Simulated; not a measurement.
# Molecular dynamics of CH4Zn (part 1 of 5)

- system: CH4Zn, SMILES [CH3][ZnH]
- method: RKS revPBE-D4/def2-SVP

It belongs to a series of runs on one base structure; here: dynamics from the start. Figures and captions count atoms from 1; the log counts them from 0 in places.

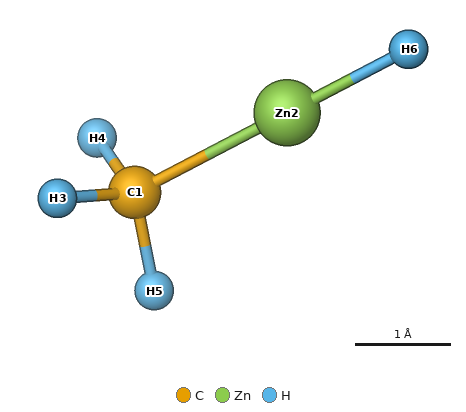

**Figure 1.** The starting structure (ball-and-stick view, seen at a tilt; atoms are numbered from 1 in the order of the input). Sticks mark near contacts. Bond lengths as drawn: C–H 1.11 Å, C–Zn 1.96 Å and H–Zn 1.56 Å.

### The input
```yaml
crystal:
  periodic: [false, false, false]
  atoms:
    - { symbol: C, position_ang: [-0.163712, -0.413504, -0.564821] }
    - { symbol: Zn, position_ang: [0.308293, 0.699563, 0.973567] }
    - { symbol: H, position_ang: [0.639054, -1.145106, -0.800042] }
    - { symbol: H, position_ang: [-1.094767, -0.990943, -0.378558] }
    - { symbol: H, position_ang: [-0.330614, 0.200268, -1.47609] }
    - { symbol: H, position_ang: [0.683745, 1.585721, 2.199745] }
basis:
  gaussian: { orbitals: def2-SVP }
hamiltonian:
  xc: revpbe
  dispersion: d4
md:
  timestep: 0.5
  n_steps: 166
  ensemble: nvt_langevin
  temperature: 700.0
  initial_velocities: maxwell_boltzmann
  seed: 580486
  friction: 0.05
```

Run on 1 thread of Arm Neoverse V2, 24 GiB of memory available, shared host.

Launch command:
```bash
dft run input.yaml --threads 1 --pin off --max-ram 2048MiB --backend cpu --events-out ev --progress --plain --runs-dir out
```

### The program's output
```
Engine: dft, aarch64-unknown-linux-gnu
Functional definition: revPBE
  parameter kappa = 1.245
  parameter beta = 0.06672455060314922
  exchange = pbe_x(kappa = kappa, mu = beta*pi^2/3)
  correlation = pbe_c(beta = beta)
748 factors; their error is unknown
mean field evaluation 1: about -49500.1979 eV, gradient 6.9e1 eV
mean field evaluation 2: about -49480.1126 eV, gradient 1.1e2 eV
mean field evaluation 4: about -49509.9414 eV, gradient 4.3e0 eV
mean field evaluation 8: about -49510.0043 eV, gradient 2.6e-1 eV
mean field evaluation 16: about -49509.9718 eV, gradient 5.3e-5 eV
mean field -49509.97184506 eV, -1819.4579062418 hartree, gradient 5.3e-5 eV, S^2 0.000000; 0 other end points of the search recorded, 0 dependent functions left out
the calculation of the forces begins
reference -49509.97189539 eV, -1819.4579080912 hartree; 20, 20 occupied and 45, 45 virtual orbitals, 748 factors
md step     0: t =     0.00 fs  T =   583.3 K  F+E_penalty+E_count = -49510.19787026 eV  E_kin = 0.452410 eV  (24 SCF iters)
these checks for a lower state are left out or cut short: starts, cluster_reference, orbital_swaps, neighbouring_geometries, increment
748 factors; their error is unknown
mean field -49509.95826940 eV, -1819.4574073456 hartree, gradient 1.1e-5 eV, S^2 0.000000; 0 other end points of the search recorded, 0 dependent functions left out
the calculation of the forces begins
reference -49509.95831972 eV, -1819.4574091948 hartree; 20, 20 occupied and 45, 45 virtual orbitals, 748 factors
md step     1: t =     0.50 fs  T =   491.5 K  F+E_penalty+E_count = -49510.18425796 eV  E_kin = 0.381195 eV  (26 SCF iters, 3 dispersion substeps)
[... from here on the SCF iterations and repeated set-up lines of each step are left out, up to the last step ...]
md step     2: t =     1.00 fs  T =   430.2 K  F+E_penalty+E_count = -49510.15155789 eV  E_kin = 0.333673 eV  (27 SCF iters, 3 dispersion substeps)
md step     3: t =     1.50 fs  T =   452.2 K  F+E_penalty+E_count = -49510.11288771 eV  E_kin = 0.350708 eV  (27 SCF iters, 3 dispersion substeps)
md step     4: t =     2.00 fs  T =   364.9 K  F+E_penalty+E_count = -49510.07686732 eV  E_kin = 0.283010 eV  (27 SCF iters, 3 dispersion substeps)
md step     5: t =     2.50 fs  T =   277.4 K  F+E_penalty+E_count = -49510.05674895 eV  E_kin = 0.215107 eV  (28 SCF iters, 3 dispersion substeps)
md step     6: t =     3.00 fs  T =   296.8 K  F+E_penalty+E_count = -49510.05443965 eV  E_kin = 0.230162 eV  (28 SCF iters, 3 dispersion substeps)
md step     7: t =     3.50 fs  T =   274.7 K  F+E_penalty+E_count = -49510.06348714 eV  E_kin = 0.213042 eV  (28 SCF iters, 3 dispersion substeps)
md step     8: t =     4.00 fs  T =   337.9 K  F+E_penalty+E_count = -49510.07777262 eV  E_kin = 0.262036 eV  (27 SCF iters, 3 dispersion substeps)
md step     9: t =     4.50 fs  T =   284.1 K  F+E_penalty+E_count = -49510.08304019 eV  E_kin = 0.220363 eV  (26 SCF iters, 3 dispersion substeps)
md step    10: t =     5.00 fs  T =   325.4 K  F+E_penalty+E_count = -49510.07555865 eV  E_kin = 0.252392 eV  (27 SCF iters, 3 dispersion substeps)
md step    11: t =     5.50 fs  T =   313.4 K  F+E_penalty+E_count = -49510.06035218 eV  E_kin = 0.243058 eV  (27 SCF iters, 3 dispersion substeps)
md step    12: t =     6.00 fs  T =   303.1 K  F+E_penalty+E_count = -49510.04219047 eV  E_kin = 0.235109 eV  (28 SCF iters, 3 dispersion substeps)
md step    13: t =     6.50 fs  T =   283.5 K  F+E_penalty+E_count = -49510.02282539 eV  E_kin = 0.219854 eV  (27 SCF iters, 3 dispersion substeps)
md step    14: t =     7.00 fs  T =   237.3 K  F+E_penalty+E_count = -49510.00692605 eV  E_kin = 0.184005 eV  (27 SCF iters, 3 dispersion substeps)
md step    15: t =     7.50 fs  T =   298.4 K  F+E_penalty+E_count = -49509.99854999 eV  E_kin = 0.231421 eV  (27 SCF iters, 3 dispersion substeps)
md step    16: t =     8.00 fs  T =   305.1 K  F+E_penalty+E_count = -49509.99467245 eV  E_kin = 0.236585 eV  (27 SCF iters, 3 dispersion substeps)
md step    17: t =     8.50 fs  T =   337.9 K  F+E_penalty+E_count = -49509.99423965 eV  E_kin = 0.262061 eV  (24 SCF iters, 3 dispersion substeps)
md step    18: t =     9.00 fs  T =   301.8 K  F+E_penalty+E_count = -49509.99475730 eV  E_kin = 0.234097 eV  (27 SCF iters, 3 dispersion substeps)
md step    19: t =     9.50 fs  T =   346.5 K  F+E_penalty+E_count = -49509.99169142 eV  E_kin = 0.268707 eV  (28 SCF iters, 3 dispersion substeps)
md step    20: t =    10.00 fs  T =   310.4 K  F+E_penalty+E_count = -49509.97810864 eV  E_kin = 0.240737 eV  (27 SCF iters, 3 dispersion substeps)
md step    21: t =    10.50 fs  T =   341.4 K  F+E_penalty+E_count = -49509.96068099 eV  E_kin = 0.264792 eV  (28 SCF iters, 3 dispersion substeps)
md step    22: t =    11.00 fs  T =   383.6 K  F+E_penalty+E_count = -49509.94141255 eV  E_kin = 0.297530 eV  (27 SCF iters, 3 dispersion substeps)
md step    23: t =    11.50 fs  T =   386.2 K  F+E_penalty+E_count = -49509.91980700 eV  E_kin = 0.299499 eV  (28 SCF iters, 3 dispersion substeps)
md step    24: t =    12.00 fs  T =   474.6 K  F+E_penalty+E_count = -49509.90305298 eV  E_kin = 0.368062 eV  (27 SCF iters, 3 dispersion substeps)
md step    25: t =    12.50 fs  T =   577.9 K  F+E_penalty+E_count = -49509.89447507 eV  E_kin = 0.448228 eV  (27 SCF iters, 3 dispersion substeps)
md step    26: t =    13.00 fs  T =   628.7 K  F+E_penalty+E_count = -49509.89838795 eV  E_kin = 0.487602 eV  (27 SCF iters, 3 dispersion substeps)
md step    27: t =    13.50 fs  T =   562.1 K  F+E_penalty+E_count = -49509.91776717 eV  E_kin = 0.435913 eV  (27 SCF iters, 3 dispersion substeps)
md step    28: t =    14.00 fs  T =   729.0 K  F+E_penalty+E_count = -49509.95525226 eV  E_kin = 0.565395 eV  (27 SCF iters, 3 dispersion substeps)
md step    29: t =    14.50 fs  T =   727.3 K  F+E_penalty+E_count = -49509.98933261 eV  E_kin = 0.564093 eV  (27 SCF iters, 3 dispersion substeps)
md step    30: t =    15.00 fs  T =   761.6 K  F+E_penalty+E_count = -49510.00735513 eV  E_kin = 0.590659 eV  (27 SCF iters, 3 dispersion substeps)
md step    31: t =    15.50 fs  T =   653.3 K  F+E_penalty+E_count = -49510.00678496 eV  E_kin = 0.506673 eV  (26 SCF iters, 3 dispersion substeps)
md step    32: t =    16.00 fs  T =   577.6 K  F+E_penalty+E_count = -49509.98845548 eV  E_kin = 0.447954 eV  (27 SCF iters, 3 dispersion substeps)
md step    33: t =    16.50 fs  T =   435.3 K  F+E_penalty+E_count = -49509.95935504 eV  E_kin = 0.337621 eV  (27 SCF iters, 3 dispersion substeps)
md step    34: t =    17.00 fs  T =   451.8 K  F+E_penalty+E_count = -49509.93227279 eV  E_kin = 0.350426 eV  (27 SCF iters, 3 dispersion substeps)
md step    35: t =    17.50 fs  T =   457.8 K  F+E_penalty+E_count = -49509.91172255 eV  E_kin = 0.355049 eV  (25 SCF iters, 3 dispersion substeps)
md step    36: t =    18.00 fs  T =   521.3 K  F+E_penalty+E_count = -49509.89457857 eV  E_kin = 0.404322 eV  (27 SCF iters, 3 dispersion substeps)
md step    37: t =    18.50 fs  T =   489.3 K  F+E_penalty+E_count = -49509.88593873 eV  E_kin = 0.379459 eV  (27 SCF iters, 3 dispersion substeps)
md step    38: t =    19.00 fs  T =   559.4 K  F+E_penalty+E_count = -49509.89541023 eV  E_kin = 0.433884 eV  (27 SCF iters, 3 dispersion substeps)
md step    39: t =    19.50 fs  T =   642.5 K  F+E_penalty+E_count = -49509.91884015 eV  E_kin = 0.498314 eV  (27 SCF iters, 3 dispersion substeps)
md step    40: t =    20.00 fs  T =   541.9 K  F+E_penalty+E_count = -49509.93764320 eV  E_kin = 0.420286 eV  (27 SCF iters, 3 dispersion substeps)
md step    41: t =    20.50 fs  T =   546.6 K  F+E_penalty+E_count = -49509.94747051 eV  E_kin = 0.423924 eV  (27 SCF iters, 3 dispersion substeps)
md step    42: t =    21.00 fs  T =   560.5 K  F+E_penalty+E_count = -49509.94878964 eV  E_kin = 0.434687 eV  (27 SCF iters, 3 dispersion substeps)
md step    43: t =    21.50 fs  T =   528.8 K  F+E_penalty+E_count = -49509.94029167 eV  E_kin = 0.410082 eV  (27 SCF iters, 3 dispersion substeps)
md step    44: t =    22.00 fs  T =   541.7 K  F+E_penalty+E_count = -49509.92359935 eV  E_kin = 0.420146 eV  (28 SCF iters, 3 dispersion substeps)
md step    45: t =    22.50 fs  T =   528.7 K  F+E_penalty+E_count = -49509.89893890 eV  E_kin = 0.410072 eV  (28 SCF iters, 3 dispersion substeps)
md step    46: t =    23.00 fs  T =   568.6 K  F+E_penalty+E_count = -49509.87430044 eV  E_kin = 0.440958 eV  (27 SCF iters, 3 dispersion substeps)
md step    47: t =    23.50 fs  T =   435.6 K  F+E_penalty+E_count = -49509.85474548 eV  E_kin = 0.337806 eV  (27 SCF iters, 3 dispersion substeps)
md step    48: t =    24.00 fs  T =   379.0 K  F+E_penalty+E_count = -49509.83759566 eV  E_kin = 0.293942 eV  (28 SCF iters, 3 dispersion substeps)
md step    49: t =    24.50 fs  T =   397.6 K  F+E_penalty+E_count = -49509.82369943 eV  E_kin = 0.308356 eV  (28 SCF iters, 3 dispersion substeps)
md step    50: t =    25.00 fs  T =   476.2 K  F+E_penalty+E_count = -49509.80805502 eV  E_kin = 0.369300 eV  (27 SCF iters, 3 dispersion substeps)
md step    51: t =    25.50 fs  T =   397.4 K  F+E_penalty+E_count = -49509.78641752 eV  E_kin = 0.308216 eV  (27 SCF iters, 3 dispersion substeps)
md step    52: t =    26.00 fs  T =   535.7 K  F+E_penalty+E_count = -49509.76064543 eV  E_kin = 0.415468 eV  (29 SCF iters, 3 dispersion substeps)
md step    53: t =    26.50 fs  T =   516.8 K  F+E_penalty+E_count = -49509.73954657 eV  E_kin = 0.400838 eV  (29 SCF iters, 3 dispersion substeps)
md step    54: t =    27.00 fs  T =   445.9 K  F+E_penalty+E_count = -49509.72788610 eV  E_kin = 0.345805 eV  (26 SCF iters, 3 dispersion substeps)
md step    55: t =    27.50 fs  T =   419.3 K  F+E_penalty+E_count = -49509.71776132 eV  E_kin = 0.325175 eV  (29 SCF iters, 3 dispersion substeps)
md step    56: t =    28.00 fs  T =   416.1 K  F+E_penalty+E_count = -49509.70119157 eV  E_kin = 0.322740 eV  (28 SCF iters, 3 dispersion substeps)
md step    57: t =    28.50 fs  T =   422.0 K  F+E_penalty+E_count = -49509.68136755 eV  E_kin = 0.327297 eV  (29 SCF iters, 3 dispersion substeps)
md step    58: t =    29.00 fs  T =   516.2 K  F+E_penalty+E_count = -49509.66043456 eV  E_kin = 0.400346 eV  (29 SCF iters, 3 dispersion substeps)
md step    59: t =    29.50 fs  T =   573.8 K  F+E_penalty+E_count = -49509.63463390 eV  E_kin = 0.445030 eV  (29 SCF iters, 3 dispersion substeps)
md step    60: t =    30.00 fs  T =   589.0 K  F+E_penalty+E_count = -49509.60636543 eV  E_kin = 0.456821 eV  (29 SCF iters, 3 dispersion substeps)
md step    61: t =    30.50 fs  T =   614.4 K  F+E_penalty+E_count = -49509.57643335 eV  E_kin = 0.476518 eV  (28 SCF iters, 3 dispersion substeps)
md step    62: t =    31.00 fs  T =   584.8 K  F+E_penalty+E_count = -49509.55963456 eV  E_kin = 0.453519 eV  (29 SCF iters, 3 dispersion substeps)
md step    63: t =    31.50 fs  T =   630.5 K  F+E_penalty+E_count = -49509.56535312 eV  E_kin = 0.488999 eV  (29 SCF iters, 3 dispersion substeps)
md step    64: t =    32.00 fs  T =   666.0 K  F+E_penalty+E_count = -49509.58023416 eV  E_kin = 0.516524 eV  (27 SCF iters, 3 dispersion substeps)
md step    65: t =    32.50 fs  T =   708.1 K  F+E_penalty+E_count = -49509.59651310 eV  E_kin = 0.549191 eV  (27 SCF iters, 3 dispersion substeps)
md step    66: t =    33.00 fs  T =   677.5 K  F+E_penalty+E_count = -49509.60428501 eV  E_kin = 0.525430 eV  (28 SCF iters, 3 dispersion substeps)
md step    67: t =    33.50 fs  T =   653.8 K  F+E_penalty+E_count = -49509.59926242 eV  E_kin = 0.507039 eV  (28 SCF iters, 3 dispersion substeps)
md step    68: t =    34.00 fs  T =   515.1 K  F+E_penalty+E_count = -49509.59033988 eV  E_kin = 0.399485 eV  (27 SCF iters, 3 dispersion substeps)
md step    69: t =    34.50 fs  T =   564.8 K  F+E_penalty+E_count = -49509.58215202 eV  E_kin = 0.438046 eV  (27 SCF iters, 3 dispersion substeps)
md step    70: t =    35.00 fs  T =   530.5 K  F+E_penalty+E_count = -49509.56717227 eV  E_kin = 0.411460 eV  (28 SCF iters, 3 dispersion substeps)
md step    71: t =    35.50 fs  T =   460.4 K  F+E_penalty+E_count = -49509.55218955 eV  E_kin = 0.357077 eV  (28 SCF iters, 3 dispersion substeps)
md step    72: t =    36.00 fs  T =   579.6 K  F+E_penalty+E_count = -49509.54936240 eV  E_kin = 0.449492 eV  (28 SCF iters, 3 dispersion substeps)
md step    73: t =    36.50 fs  T =   626.9 K  F+E_penalty+E_count = -49509.54984113 eV  E_kin = 0.486191 eV  (27 SCF iters, 3 dispersion substeps)
md step    74: t =    37.00 fs  T =   604.8 K  F+E_penalty+E_count = -49509.55639974 eV  E_kin = 0.469092 eV  (28 SCF iters, 3 dispersion substeps)
md step    75: t =    37.50 fs  T =   681.2 K  F+E_penalty+E_count = -49509.57685251 eV  E_kin = 0.528332 eV  (28 SCF iters, 3 dispersion substeps)
md step    76: t =    38.00 fs  T =   774.5 K  F+E_penalty+E_count = -49509.60951746 eV  E_kin = 0.600706 eV  (29 SCF iters, 3 dispersion substeps)
md step    77: t =    38.50 fs  T =   782.4 K  F+E_penalty+E_count = -49509.64841581 eV  E_kin = 0.606763 eV  (27 SCF iters, 3 dispersion substeps)
md step    78: t =    39.00 fs  T =   867.7 K  F+E_penalty+E_count = -49509.67030645 eV  E_kin = 0.672969 eV  (28 SCF iters, 3 dispersion substeps)
md step    79: t =    39.50 fs  T =   829.2 K  F+E_penalty+E_count = -49509.67754865 eV  E_kin = 0.643113 eV  (27 SCF iters, 3 dispersion substeps)
md step    80: t =    40.00 fs  T =   858.5 K  F+E_penalty+E_count = -49509.68512340 eV  E_kin = 0.665840 eV  (28 SCF iters, 3 dispersion substeps)
md step    81: t =    40.50 fs  T =   862.2 K  F+E_penalty+E_count = -49509.69100253 eV  E_kin = 0.668655 eV  (28 SCF iters, 3 dispersion substeps)
md step    82: t =    41.00 fs  T =   880.1 K  F+E_penalty+E_count = -49509.69660060 eV  E_kin = 0.682546 eV  (29 SCF iters, 3 dispersion substeps)
md step    83: t =    41.50 fs  T =   791.6 K  F+E_penalty+E_count = -49509.69541391 eV  E_kin = 0.613928 eV  (29 SCF iters, 3 dispersion substeps)
md step    84: t =    42.00 fs  T =   748.5 K  F+E_penalty+E_count = -49509.69447050 eV  E_kin = 0.580469 eV  (29 SCF iters, 3 dispersion substeps)
md step    85: t =    42.50 fs  T =   932.3 K  F+E_penalty+E_count = -49509.70666461 eV  E_kin = 0.723037 eV  (28 SCF iters, 3 dispersion substeps)
md step    86: t =    43.00 fs  T =   973.2 K  F+E_penalty+E_count = -49509.72250962 eV  E_kin = 0.754797 eV  (28 SCF iters, 3 dispersion substeps)
md step    87: t =    43.50 fs  T =   929.2 K  F+E_penalty+E_count = -49509.73354902 eV  E_kin = 0.720634 eV  (28 SCF iters, 3 dispersion substeps)
md step    88: t =    44.00 fs  T =   851.2 K  F+E_penalty+E_count = -49509.74174577 eV  E_kin = 0.660182 eV  (28 SCF iters, 3 dispersion substeps)
md step    89: t =    44.50 fs  T =   740.4 K  F+E_penalty+E_count = -49509.74937874 eV  E_kin = 0.574263 eV  (28 SCF iters, 3 dispersion substeps)
md step    90: t =    45.00 fs  T =   782.2 K  F+E_penalty+E_count = -49509.75201479 eV  E_kin = 0.606632 eV  (28 SCF iters, 3 dispersion substeps)
md step    91: t =    45.50 fs  T =   700.2 K  F+E_penalty+E_count = -49509.74659689 eV  E_kin = 0.543064 eV  (29 SCF iters, 3 dispersion substeps)
md step    92: t =    46.00 fs  T =   735.4 K  F+E_penalty+E_count = -49509.73083832 eV  E_kin = 0.570324 eV  (28 SCF iters, 3 dispersion substeps)
md step    93: t =    46.50 fs  T =   749.5 K  F+E_penalty+E_count = -49509.70827123 eV  E_kin = 0.581263 eV  (26 SCF iters, 3 dispersion substeps)
md step    94: t =    47.00 fs  T =   658.2 K  F+E_penalty+E_count = -49509.68846765 eV  E_kin = 0.510460 eV  (29 SCF iters, 3 dispersion substeps)
md step    95: t =    47.50 fs  T =   632.8 K  F+E_penalty+E_count = -49509.68113199 eV  E_kin = 0.490801 eV  (28 SCF iters, 3 dispersion substeps)
md step    96: t =    48.00 fs  T =   668.5 K  F+E_penalty+E_count = -49509.69176469 eV  E_kin = 0.518477 eV  (28 SCF iters, 3 dispersion substeps)
md step    97: t =    48.50 fs  T =   608.9 K  F+E_penalty+E_count = -49509.71766567 eV  E_kin = 0.472276 eV  (29 SCF iters, 3 dispersion substeps)
md step    98: t =    49.00 fs  T =   641.3 K  F+E_penalty+E_count = -49509.75228066 eV  E_kin = 0.497337 eV  (29 SCF iters, 3 dispersion substeps)
md step    99: t =    49.50 fs  T =   810.7 K  F+E_penalty+E_count = -49509.79580218 eV  E_kin = 0.628720 eV  (28 SCF iters, 3 dispersion substeps)
md step   100: t =    50.00 fs  T =   871.3 K  F+E_penalty+E_count = -49509.83560682 eV  E_kin = 0.675741 eV  (27 SCF iters, 3 dispersion substeps)
md step   101: t =    50.50 fs  T =   937.6 K  F+E_penalty+E_count = -49509.86216204 eV  E_kin = 0.727131 eV  (28 SCF iters, 3 dispersion substeps)
md step   102: t =    51.00 fs  T =   934.8 K  F+E_penalty+E_count = -49509.86772615 eV  E_kin = 0.724969 eV  (27 SCF iters, 3 dispersion substeps)
md step   103: t =    51.50 fs  T =   868.7 K  F+E_penalty+E_count = -49509.85331288 eV  E_kin = 0.673746 eV  (28 SCF iters, 3 dispersion substeps)
md step   104: t =    52.00 fs  T =   695.8 K  F+E_penalty+E_count = -49509.83125956 eV  E_kin = 0.539646 eV  (27 SCF iters, 3 dispersion substeps)
md step   105: t =    52.50 fs  T =   574.1 K  F+E_penalty+E_count = -49509.81375398 eV  E_kin = 0.445261 eV  (27 SCF iters, 3 dispersion substeps)
md step   106: t =    53.00 fs  T =   532.9 K  F+E_penalty+E_count = -49509.81372260 eV  E_kin = 0.413261 eV  (28 SCF iters, 3 dispersion substeps)
md step   107: t =    53.50 fs  T =   587.2 K  F+E_penalty+E_count = -49509.83184044 eV  E_kin = 0.455399 eV  (28 SCF iters, 3 dispersion substeps)
md step   108: t =    54.00 fs  T =   641.9 K  F+E_penalty+E_count = -49509.85888129 eV  E_kin = 0.497810 eV  (28 SCF iters, 3 dispersion substeps)
md step   109: t =    54.50 fs  T =   695.0 K  F+E_penalty+E_count = -49509.88597698 eV  E_kin = 0.538986 eV  (28 SCF iters, 3 dispersion substeps)
md step   110: t =    55.00 fs  T =   793.4 K  F+E_penalty+E_count = -49509.91056115 eV  E_kin = 0.615325 eV  (28 SCF iters, 3 dispersion substeps)
md step   111: t =    55.50 fs  T =   829.2 K  F+E_penalty+E_count = -49509.92722101 eV  E_kin = 0.643132 eV  (28 SCF iters, 3 dispersion substeps)
md step   112: t =    56.00 fs  T =   759.7 K  F+E_penalty+E_count = -49509.93520760 eV  E_kin = 0.589188 eV  (27 SCF iters, 3 dispersion substeps)
```

Cost: the revPBE-D4/def2-SVP dynamics run behind this (6 atoms in its input) took 3.7 min of wall time on one thread of Arm Neoverse V2. The machine was shared with other jobs. The program was a development build.
